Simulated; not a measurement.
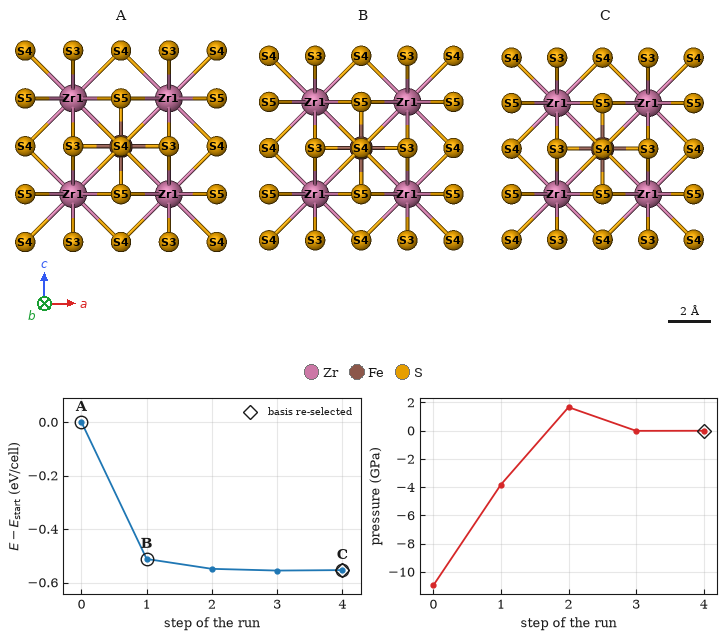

Frames of a relaxation of solid ZrFeS3 (a generated structure, set up in Pm-3m) (coarse preliminary run), marked on the history of the run. The picture is a ball-and-stick view of the cell of the calculation, seen along the b axis.

Theory: DFT PBE, scalar-relativistic, plane waves, PAW. Set-up: plane-wave cutoff 420 eV; k-point mesh 4 × 4 × 4; occupations gaussian; smearing width 0.1 eV; collinear spin; cell and atoms relaxed; force threshold 0.04 eV/Å; at most 70 steps.

Q: Describe the path.

A: No atom moves by more than 0.005 Å relative to the cell. The volume changes by −14.1 %, with a = b = c 4.634 → 4.405 Å (−4.9 %). Near-neighbour distances that change, for instance: S–Zr 3.277 → 3.115 Å, Fe–S 2.317 → 2.203 Å. The space group stays Pm-3m (No. 221). Over 3 accepted moves (4 points after the start) the energy falls by 0.554 eV per cell of the calculation. All forces vanish by symmetry, so only the cell relaxes. The pressure goes from −10.96 to −0.01 GPa. At 1 point the geometry stayed and the basis and grid were re-selected for the new cell (energy shift of 1.8 meV per cell of the calculation at most each time). Energy changes below include the shifts from bases selected anew. From step 0 to 1: volume −10.6 %, energy −0.512 eV per cell of the calculation. From step 1 to 4: volume −3.9 %, energy −41.6 meV per cell of the calculation.

| step | E − E(0), meV/atom | pressure, GPa | volume, Å³/atom | note |
| --- | --- | --- | --- | --- |
| 0 | 0.00 | -10.96 | 19.898 |  |
| 1 | -102.40 | -3.82 | 17.792 |  |
| 2 | -109.78 | 1.66 | 16.840 |  |
| 3 | -111.07 | -0.01 | 17.101 |  |
| 4 | -110.72 | -0.01 | 17.101 | same geometry, new basis |

Time and hardware: the PBE cell relaxation behind this (5 atoms in its input) took 21 s on one thread of Intel Xeon 6975P-C (Granite Rapids). Command: `dft run input.yaml --threads 1 --pin off --max-ram 2048MiB --backend cpu --events-out ev --progress --plain --runs-dir out`. The host was shared, so the time is rough. The program was a development build.
